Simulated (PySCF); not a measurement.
Input

```
{"job": {"kind": "uv", "xc": "CAM-B3LYP", "basis": "def2-SVPD", "nstates": 8, "ntriplets": 3}, "charge": 0, "multiplicity": 1}
C      2.744339     0.504230     1.536273
C      2.058838     0.266724     0.563510
Ga     1.474275    -0.082285    -1.411361
C     -0.875595    -1.684584    -0.483157
C     -0.769771    -0.754892     0.475975
C     -0.903799     0.671367     0.277010
C     -1.154121     1.271216    -0.894764
H      3.298965     0.709680     2.415165
H     -1.223115    -1.449808    -1.479085
H     -0.752487    -2.731560    -0.259216
H     -0.509666    -1.063060     1.479259
H     -0.731929     1.281192     1.153396
H     -1.231073     2.343764    -0.966026
H     -1.425540     0.717542    -1.782314
```

Launched as:

```sh
OMP_NUM_THREADS=1 python probes_run.py task.json out
```

Geometry: GFN2-xTB; at this geometry the atoms fall into two loosely joined parts.

Level of theory: CAM-B3LYP/def2-SVPD, SCF density, gas phase (PySCF).

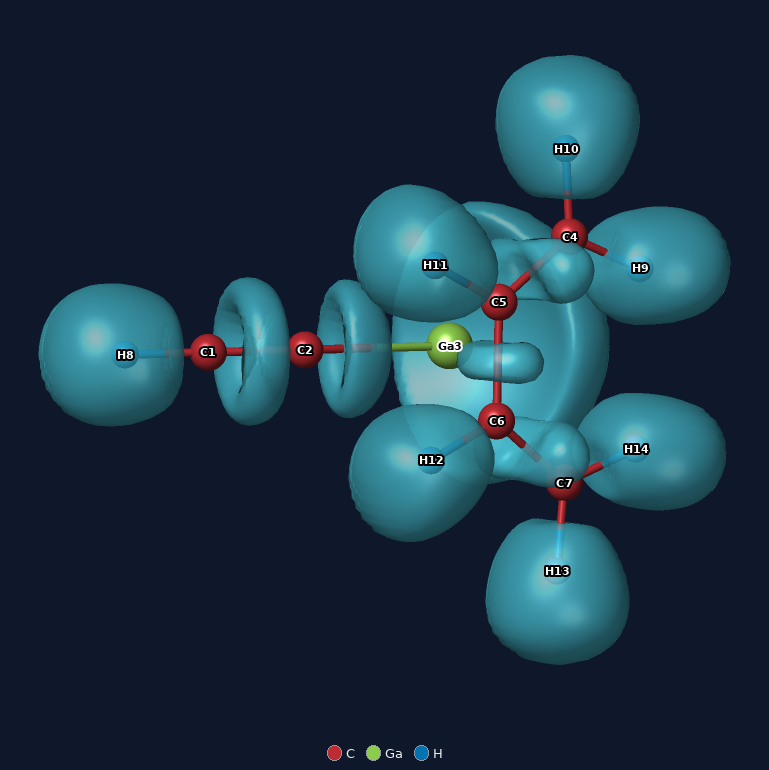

C6H7Ga. Isosurface of the electron localisation function at 0.8 (cyan), seen across its widest extent. Only the valence region is drawn (cores and ρ < 0.01 e/Å³ removed).

Question: Where are the electrons localised?

Answer: At this value the surface marks out four regions between bonded C–C atoms (shared pairs), seven regions around hydrogen nuclei, one lobe of the valence shell of C pointing towards Ga (polar bonds) and one lobe on Ga, pointing away from the bonds (lone pairs).

Values along some short contacts:
C–C (1.21 Å): the ELF peaks at about 0.85 between the atoms: a multiple bond. C–Ga (2.09 Å): the ELF peaks at about 0.95 in the valence shell of C, 0.7 Å from its nucleus, and is about 0.50 at the midpoint.

The TDDFT CAM-B3LYP/def2-SVPD run behind this (14 atoms in its input) needed 66 s on one thread of Arm Neoverse V1, with a peak memory of 1 GiB. The host was shared with other jobs, which can slow a run.
